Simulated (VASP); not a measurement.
Band-structure run, with input and output: GaAs (part 1 of 2)

The run: band-structure run of GaAs (Imm2, 4 atoms in the cell). Method and program: Kohn-Sham DFT of a periodic cell, LDA, VASP PAW LDA potentials, recommended, no spin polarisation (VASP 6.6.1).

The structure was built on a prototype by a generator; it need not be a known phase.

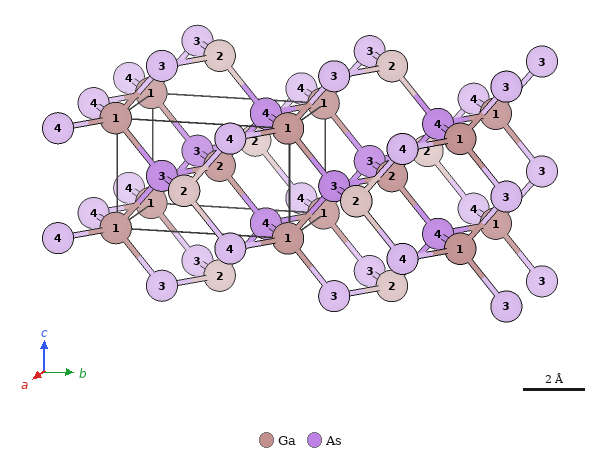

Fig. 1: The input geometry (ball-and-stick view of the cell of the calculation, repeated 1 × 2 × 1, seen slightly off an axis; neighbours outside the cell are drawn fainter; atoms are numbered from 1 in the order of the input). Near neighbours in the crystal (not all of them lie inside the picture): Ga has 4 As at 2.44 to 2.51 Å; As has 4 Ga at 2.44 to 2.51 Å.

## INCAR
```
SYSTEM = GaAs
PREC     = Accurate       ! precision mode
ENCUT    = 220            ! plane-wave cutoff, eV
EDIFF    = 1E-6           ! SCF threshold, eV
ISMEAR   = 0              ! smearing method
SIGMA    = 0.02           ! smearing width, eV
LREAL    = .False.        ! projectors in reciprocal space
LASPH    = .True.         ! aspherical terms in the spheres
NELM     = 100            ! most SCF steps
ALGO     = Fast           ! electronic algorithm
ISIF     = 2              ! what is computed and relaxed
LWAVE    = .False.        ! write WAVECAR
LCHARG   = .False.        ! write CHGCAR
GGA      = CA             ! functional
```

## KPOINTS
```
regular mesh
0
Gamma
  3 2 3
  0 0 0
```

## KPOINTS_OPT
```
path GXSYGZURTZ,YT,UX,SR
15
line-mode
reciprocal
 0.0000000000  0.0000000000  0.0000000000  G
 0.0000000000  0.0000000000  0.5000000000  X

 0.0000000000  0.0000000000  0.5000000000  X
 0.5000000000  0.0000000000  0.5000000000  S

 0.5000000000  0.0000000000  0.5000000000  S
 0.5000000000  0.0000000000  0.0000000000  Y

 0.5000000000  0.0000000000  0.0000000000  Y
 0.0000000000  0.0000000000  0.0000000000  G

 0.0000000000  0.0000000000  0.0000000000  G
 0.0000000000  0.5000000000  0.0000000000  Z

 0.0000000000  0.5000000000  0.0000000000  Z
 0.0000000000  0.5000000000  0.5000000000  U

 0.0000000000  0.5000000000  0.5000000000  U
 0.5000000000  0.5000000000  0.5000000000  R

 0.5000000000  0.5000000000  0.5000000000  R
 0.5000000000  0.5000000000  0.0000000000  T

 0.5000000000  0.5000000000  0.0000000000  T
 0.0000000000  0.5000000000  0.0000000000  Z

 0.5000000000  0.0000000000  0.0000000000  Y
 0.5000000000  0.5000000000  0.0000000000  T

 0.0000000000  0.5000000000  0.5000000000  U
 0.0000000000  0.0000000000  0.5000000000  X

 0.5000000000  0.0000000000  0.5000000000  S
 0.5000000000  0.5000000000  0.5000000000  R
```

## POSCAR
```
GaAs                                    
1.0
    4.1921905345      0.0000000000      0.0000000000
    0.0000000000      5.9286527100      0.0000000000
    0.0000000000      0.0000000000      3.7117319434
  Ga              As            
     2     2
Direct
     0.0000000000000000    0.9908677796537705    0.0000000000000000
     0.5000000000000000    0.4908677796537706    0.5000000000000000
     0.0000000000000000    0.2591322203462294    0.5000000000000000
     0.5000000000000000    0.7591322203462295    0.0000000000000000
```

Hardware: 1 thread of Intel Xeon @ 2.90GHz (Ice Lake), 64 GiB of memory available, shared host.

Command:
```bash
cat potpaw_LDA.64/Ga_d/POTCAR potpaw_LDA.64/As/POTCAR > POTCAR
mpirun -np 1 vasp_std > vasp.out
```

## OSZICAR
```
N       E                     dE             d eps       ncg     rms          rms(c)
DAV:   1     0.157027864519E+03    0.15703E+03   -0.11875E+04   366   0.131E+03
DAV:   2    -0.507520084822E+01   -0.16210E+03   -0.15940E+03   400   0.309E+02
DAV:   3    -0.185353276123E+02   -0.13460E+02   -0.13423E+02   424   0.826E+01
DAV:   4    -0.187828533669E+02   -0.24753E+00   -0.24734E+00   442   0.121E+01
DAV:   5    -0.187869860289E+02   -0.41327E-02   -0.41324E-02   424   0.130E+00    0.434E+00
RMM:   6    -0.183353362949E+02    0.45165E+00   -0.84619E-01   457   0.712E+00    0.243E+00
RMM:   7    -0.182639639666E+02    0.71372E-01   -0.47102E-01   467   0.344E+00    0.785E-01
RMM:   8    -0.182546890449E+02    0.92749E-02   -0.48563E-02   464   0.184E+00    0.186E-01
RMM:   9    -0.182546436685E+02    0.45376E-04   -0.79024E-03   503   0.628E-01    0.883E-02
RMM:  10    -0.182547914599E+02   -0.14779E-03   -0.16913E-03   469   0.326E-01    0.334E-02
[... 180 further cycles ...]
DAV:   7    -0.209839614083E+04   -0.40512E-05      342
DAV:   8    -0.209839614089E+04   -0.55130E-07      206
       N       E                     dE             ncg
DAV:   1     0.307960896754E+04   -0.37658E+04      192
DAV:   2     0.247263962008E+04   -0.60697E+03      194
DAV:   3     0.243021898176E+04   -0.42421E+02      218
DAV:   4     0.242953090379E+04   -0.68808E+00      212
DAV:   5     0.242952066215E+04   -0.10242E-01      218
DAV:   6     0.242952016588E+04   -0.49627E-03      250
DAV:   7     0.242952016443E+04   -0.14550E-05      202
DAV:   8     0.242952016440E+04   -0.24151E-07      136
```

## Parts of OUTCAR
```
SYSTEM = GaAs
   PREC = Accurate
   ENCUT = 220
   EDIFF = 1E-6
   ISMEAR = 0
   LREAL = .False.
   LASPH = .True.
   NELM = 100
   ISIF = 2
   GGA = CA

 ion  position               nearest neighbor table
   1  0.000  0.991  0.000-   3 2.44   3 2.44   4 2.51   4 2.51
   2  0.500  0.491  0.500-   4 2.44   4 2.44   3 2.51   3 2.51
   3  0.000  0.259  0.500-   1 2.44   1 2.44   2 2.51   2 2.51
   4  0.500  0.759  0.000-   2 2.44   2 2.44   1 2.51   1 2.51

  LATTYP: Found a simple orthorhombic cell.
 ALAT       =     3.7117319434
 B/A-ratio  =     1.1294432352
 C/A-ratio  =     1.5972739412

  Lattice vectors:

 A1 = (   0.0000000000,   0.0000000000,   3.7117319434)
 A2 = (   4.1921905345,   0.0000000000,   0.0000000000)
 A3 = (   0.0000000000,   5.9286527100,   0.0000000000)

Analysis of symmetry for initial positions (statically):
=====================================================================
 Subroutine PRICEL returns following result:

  LATTYP: Found a body centered orthorhombic cell.
 ALAT       =     3.7117319434
 B/A-ratio  =     1.1294432352
 C/A-ratio  =     1.5972739412

  Lattice vectors:

 A1 = (  -2.0960952672,  -2.9643263550,  -1.8558659717)
 A2 = (   2.0960952672,  -2.9643263550,   1.8558659717)
 A3 = (  -2.0960952672,   2.9643263550,   1.8558659717)

   2 primitive cells build up your supercell.

 Routine SETGRP: Setting up the symmetry group for a
 simple orthorhombic supercell.

 Subroutine GETGRP returns: Found  4 space group operations
 (whereof  4 operations were pure point group operations)
 out of a pool of  8 trial point group operations.

The static configuration has the point symmetry C_2v.

Analysis of symmetry for dynamics (positions and initial velocities):
=====================================================================
 Subroutine PRICEL returns following result:

  LATTYP: Found a body centered orthorhombic cell.
 ALAT       =     3.7117319434
 B/A-ratio  =     1.1294432352
 C/A-ratio  =     1.5972739412

  Lattice vectors:

 A1 = (  -2.0960952672,  -2.9643263550,  -1.8558659717)
 A2 = (   2.0960952672,  -2.9643263550,   1.8558659717)
 A3 = (  -2.0960952672,   2.9643263550,   1.8558659717)

   2 primitive cells build up your supercell.

 Routine SETGRP: Setting up the symmetry group for a
 simple orthorhombic supercell.

 Subroutine GETGRP returns: Found  4 space group operations
 (whereof  4 operations were pure point group operations)
 out of a pool of  8 trial point group operations.

The dynamic configuration has the point symmetry C_2v.

 Subroutine INISYM returns: Found  4 space group operations
 (whereof  4 operations are pure point group operations),
 and found     2 'primitive' translations

----------------------------------------------------------------------------------------

                                     Primitive cell

  volume of cell :      46.1258

  direct lattice vectors                    reciprocal lattice vectors
    -2.096095267 -2.964326355 -1.855865972    -0.238538776 -0.168672386  0.000000000
     2.096095267 -2.964326355  1.855865972     0.000000000 -0.168672386  0.269416007
    -2.096095267  2.964326355  1.855865972    -0.238538776  0.000000000  0.269416007

  length of vectors
     4.077386984  4.077386984  4.077386984     0.292149143  0.317860597  0.359841260

  position of ions in fractional coordinates (direct lattice)
     0.009132220  0.009132220  0.000000000
     0.740867780  0.240867780  0.500000000

  ion indices of the primitive-cell ions
   primitive index   ion index
                 1           1
                 2           4

----------------------------------------------------------------------------------------

 KPOINTS: regular mesh

Automatic generation of k-mesh.
 Grid dimensions read from file:
 generate k-points for:    3    2    3

 Generating k-lattice:

  Cartesian coordinates                     Fractional coordinates (reciprocal lattice)
     0.079512925  0.000000000  0.000000000     0.333333333  0.000000000  0.000000000
     0.000000000  0.084336193  0.000000000     0.000000000  0.500000000  0.000000000
     0.000000000  0.000000000  0.089805336     0.000000000  0.000000000  0.333333333

  Length of vectors
     0.079512925  0.084336193  0.089805336

  Shift w.r.t. Gamma in fractional coordinates (k-lattice)
     0.000000000  0.000000000  0.000000000

 Subroutine IBZKPT returns following result:
 ===========================================

 Found      8 irreducible k-points:

 Following reciprocal coordinates:
            Coordinates               Weight
  0.000000  0.000000  0.000000      1.000000
  0.333333  0.000000  0.000000      2.000000
  0.000000  0.500000  0.000000      1.000000
  0.333333  0.500000  0.000000      2.000000
  0.000000  0.000000  0.333333      2.000000
  0.333333  0.000000  0.333333      4.000000
  0.000000  0.500000  0.333333      2.000000
  0.333333  0.500000  0.333333      4.000000
   k-points           NKPTS =      8   k-points in BZ     NKDIM =      8   number of bands    NBANDS=     22
   number of dos      NEDOS =    301   number of ions     NIONS =      4
   total plane-waves  NPLWV =  10800
   dimension x,y,z NGX =    20 NGY =   30 NGZ =   18
   dimension x,y,z NGXF=    40 NGYF=   60 NGZF=   36
   ions per type =               2   2
   NGX,Y,Z   is equivalent  to a cutoff of   7.93,  8.41,  8.06 a.u.
   NGXF,Y,Z  is equivalent  to a cutoff of  15.86, 16.82, 16.12 a.u.
 SYSTEM =  GaAs
   PREC   = accura    normal or accurate (medium, high low for compatibility)
   ISTART =      0    job   : 0-new  1-cont  2-samecut
   ICHARG =      2    charge: 1-file 2-atom 10-const
   ISPIN  =      1    spin polarized calculation?
   LNONCOLLINEAR =      F non collinear calculations
   LSORBIT =      F    spin-orbit coupling
   LASPH  =      T    aspherical Exc in radial PAW
   ENCUT  =  220.0 eV  16.17 Ry    4.02 a.u.   5.07  7.17  4.49*2*pi/ulx,y,z
   NELM   =    100;   NELMIN=  2; NELMDL= -5     # of ELM steps
   EDIFF  = 0.1E-05   stopping-criterion for ELM
   LREAL  =      F    real-space projection
   EDIFFG = 0.1E-04   stopping-criterion for IOM
   NSW    =      0    number of steps for IOM
   IBRION =     -1    ionic relax: 0-MD 1-quasi-New 2-CG
   NFREE  =      0    steps in history (QN), initial steepest desc. (CG)
   ISIF   =      2    stress and relaxation
   ISYM   =      2    0-nonsym 1-usesym 2-fastsym
   POTIM  = 0.5000    time-step for ionic-motion
   TEBEG  =    0.0;   TEEND  =   0.0 temperature during run
   PSTRESS=    0.0 pullay stress
   NELECT =      36.0000    total number of electrons
   NUPDOWN=      -1.0000    fix difference up-down
   EMIN   =  10.00;   EMAX   =-10.00  energy-range for DOS
   EFERMI =   0.00;   METHOD = LEGACY
   ISMEAR =     0;   SIGMA  =   0.02  broadening in eV -4-tet -1-fermi 0-gaus
   EFERMI_NEDOS =   21; number of points for ismear=-14 and -15
   IALGO  =     68    algorithm
   IMIX   =      4    mixing-type and parameters
     AMIX     =   0.40;   BMIX     =  1.00
     AMIX_MAG =   1.60;   BMIX_MAG =  1.00
  volume/ion in A,a.u.               =      23.06       155.64
  Fermi-wavevector in a.u.,A,eV,Ry     =   1.196330  2.260737 19.472744  1.431206
  Thomas-Fermi vector in A             =   2.332273
   LORBIT       =      0    0 simple, 1 ext, 2 COOP (PROOUT), +10 PAW based schemes
   GGA     = CA    functional components
   LHFCALC =     F    Hartree Fock is set to
   AEXX    =    0.0000 exact exchange contribution
   IVDW    =     0    specifies the selected vdW correction
   LEPSILON=     F    determine dielectric tensor
   LRPA    =     F    only Hartree local field effects (RPA)
 non-spin polarized calculation
 RMM-DIIS sequential band-by-band and
 Gauss-broadening in eV      SIGMA  =   0.02
  energy-cutoff  :      220.00
```

Cost: the LDA band structure behind this (4 atoms in its input) needed 35 s (wall time) on one MPI rank of Intel Xeon Platinum 8375C (Ice Lake). The machine was shared with other jobs.
